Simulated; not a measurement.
# Phonons of AlInAs₂

AlInAs₂ in the trigonal space group P3̄m1, with a = 3.839 Å and c = 6.418 Å. The phonons were computed with PBEsol by linear response on a 3 × 3 × 2 mesh of wavevectors, at the computed lattice constants. The density of states is smoothed a little.

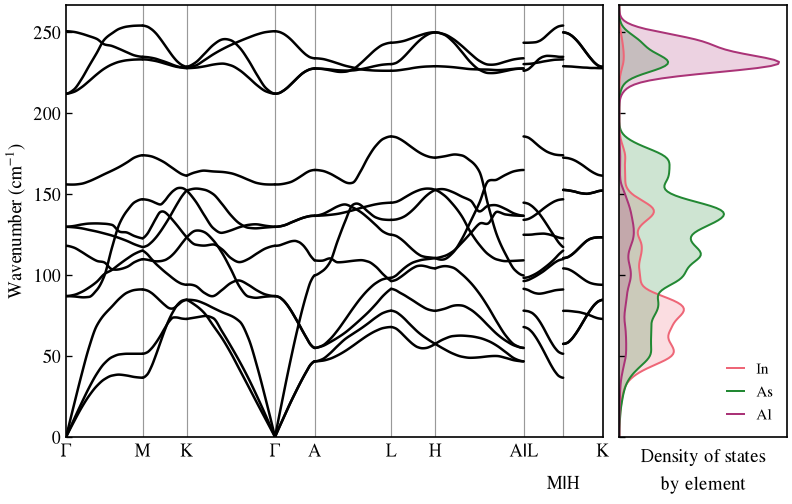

12 branches are drawn, three for each of the four atoms of the primitive cell. Between 186 and 212 cm⁻¹ there are no modes; this gap parts the lower 9 branches from the upper 3. As has most of the kinetic energy under the gap (about 60 %), Al over it (about 75 %). Along Γ–A, for example, the two lowest branches coincide: they are the transverse acoustic pair, which reaches 46.7 cm⁻¹ at A. The zero-point energy comes to 26 meV per atom.

The structure was drawn up for calculations; no measured crystal of this kind stands behind it.

Cost of the run (DFPT phonons, PBEsol, AlInAs2, 4 atoms, k-mesh 12×12×6, cutoff 420 eV, q-mesh 3×3×2): 16 min of wall time on 4 threads of Arm Neoverse V1, shared host.
